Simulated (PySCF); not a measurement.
**Run report: C₆H₄F₂, NMR shielding calculation**

C₆H₄F₂ (metadifluorobenzene), computed with GIAO PBE0/aug-cc-pVDZ NMR shielding, non-relativistic, gas phase (PySCF 2.14.0).

The geometry comes from this level: PBE0-D3(BJ)/def2-SVP. Figures and captions count atoms from 1; the log counts them from 0 in places.

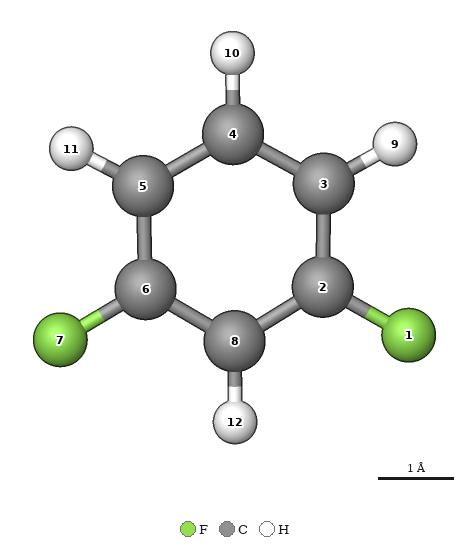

Figure 1. The structure (ball-and-stick view, seen on its broad side; atoms are numbered from 1 in the order of the input). Bond lengths as drawn: C–C 1.39 Å, C–F 1.33 Å and C–H 1.09 Å.

Input
```
{"job": {"kind": "nmr", "xc": "PBE0", "basis": "aug-cc-pVDZ", "pop": true}, "charge": 0, "multiplicity": 1}
F     -1.686007    -1.999592    -0.227673
C     -0.873486    -0.952888    -0.113989
C      0.496588    -1.163657    -0.004636
C      1.332801    -0.055196     0.115401
C      0.815262     1.238431     0.124995
C     -0.560564     1.402526     0.010874
F     -1.069284     2.630879     0.015283
C     -1.426860     0.322165    -0.108659
H      0.884922    -2.182758    -0.014311
H      2.411321    -0.202687     0.202914
H      1.453950     2.117667     0.217445
H     -2.503483     0.469717    -0.195751
```

The first line tells a small driver script what to run in PySCF; the rest is the geometry in Å.

Run on 1 CPU thread, shared host.

Output
```
coarse grid: 11168 points
cycle   1  E = -430.2470191883  dE =  1.471e+00  |g| = 5.649e-01  |ddm| = 1.565e+01
cycle   2  E = -430.2081533355  dE =  3.887e-02  |g| = 7.401e-01  |ddm| = 4.062e+00
cycle   3  E = -430.3064023686  dE = -9.825e-02  |g| = 9.135e-02  |ddm| = 1.841e+00
cycle   4  E = -430.3082226409  dE = -1.820e-03  |g| = 3.707e-02  |ddm| = 3.432e-01
cycle   5  E = -430.3085766999  dE = -3.541e-04  |g| = 1.015e-02  |ddm| = 1.202e-01
cycle   6  E = -430.3086007539  dE = -2.405e-05  |g| = 3.323e-03  |ddm| = 4.087e-02
cycle   7  E = -430.3086034185  dE = -2.665e-06  |g| = 9.426e-04  |ddm| = 1.020e-02
final grid: 111944 points
cycle   8  E = -430.3153182142  dE = -3.274e-05  |g| = 8.130e-03  |ddm| = 4.655e-01
cycle   9  E = -430.3153032425  dE =  1.497e-05  |g| = 1.223e-02  |ddm| = 6.883e-02
cycle  10  E = -430.3153334544  dE = -3.021e-05  |g| = 1.054e-03  |ddm| = 2.927e-02
cycle  11  E = -430.3153336840  dE = -2.296e-07  |g| = 2.068e-04  |ddm| = 4.662e-03
cycle  12  E = -430.3153336919  dE = -7.929e-09  |g| = 9.086e-05  |ddm| = 9.364e-04
cycle  13  E = -430.3153336939  dE = -1.953e-09  |g| = 3.627e-05  |ddm| = 3.472e-04
cycle  14  E = -430.3153336943  dE = -3.664e-10  |g| = 3.567e-06  |ddm| = 1.288e-04
```

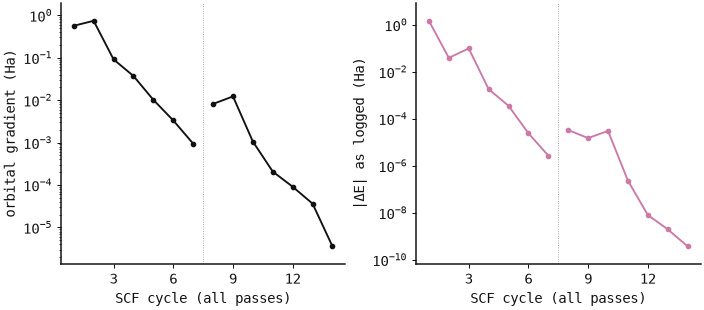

Figure 2. Convergence of the self-consistent field: orbital gradient and size of the energy change against the SCF cycle. The dotted line marks the change from a coarse to the final integration grid. The first 7 cycles use a coarse grid, the final grid takes over at cycle 8, and the field converges after 14 cycles in all.

```
converged SCF energy = -430.3153336943

GIAO shielding tensors (ppm)
atom      isotropic    diamagn.    paramagn.     s11        s22        s33       span
  0 F      301.509     453.074    -151.565    225.585    299.248    379.694    154.109
  1 C       33.246     246.626    -213.380    -47.392     46.078    101.053    148.445
  2 C       85.815     220.349    -134.534      7.481     71.458    178.506    171.026
  3 C       66.138     226.600    -160.462    -33.919     46.923    185.409    219.327
  4 C       85.759     221.252    -135.493      7.271     71.542    178.462    171.191
  5 C       33.292     245.889    -212.597    -47.360     46.124    101.110    148.470
  6 F      301.508     453.565    -152.057    225.726    299.095    379.703    153.977
  7 C       92.400     218.693    -126.293     32.617     74.538    170.045    137.428
  8 H       24.394      35.199     -10.805     21.435     24.401     27.346      5.911
  9 H       23.884      36.006     -12.121     20.893     23.977     26.782      5.889
 10 H       24.387      35.677     -11.290     21.436     24.381     27.344      5.908
 11 H       24.465      34.348      -9.883     21.430     24.369     27.596      6.166
```

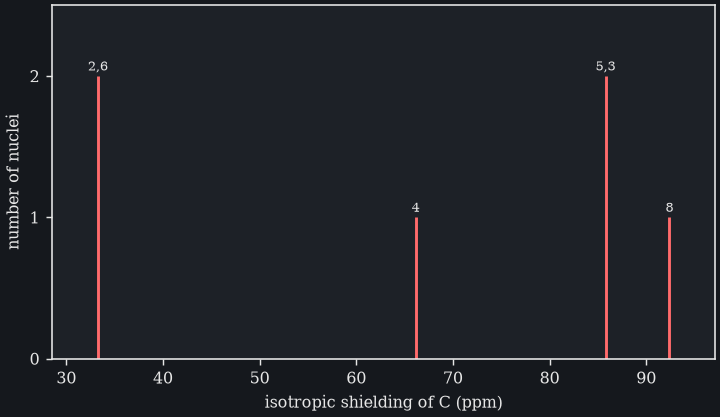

Figure 3. Isotropic shieldings of the carbon nuclei in this fixed geometry, labelled by atom number; shielding grows to the right, so chemical shift grows to the left. The least shielded is C2 (33.2 ppm), the most shielded C8 (92.4 ppm).

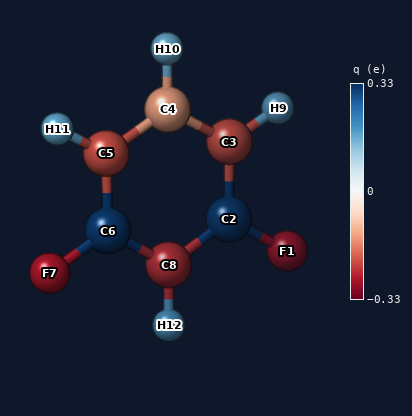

Figure 4. IAO charges, as the colour of each atom (ball-and-stick view, seen at a tilt; atoms are numbered from 1 in the order of the input). By element: F −0.27, C −0.24 to +0.31 and H +0.16 to +0.18 e.

Results in brief

```json
{"quantity": "outcome", "value": "converged"}
{"quantity": "total energy", "value": "−430.315334 hartree"}
{"quantity": "HOMO", "value": "−7.33 eV"}
{"quantity": "LUMO", "value": "−0.72 eV"}
{"quantity": "dipole moment", "value": "1.40 D"}
{"quantity": "isotropic shielding, F", "value": "301.5 ppm"}
{"quantity": "isotropic shielding, C", "value": "33.2 to 92.4 ppm"}
{"quantity": "isotropic shielding, H", "value": "23.9 to 24.5 ppm"}
{"quantity": "wall time", "value": "26 s"}
{"quantity": "peak memory", "value": "1.2 GiB"}
```
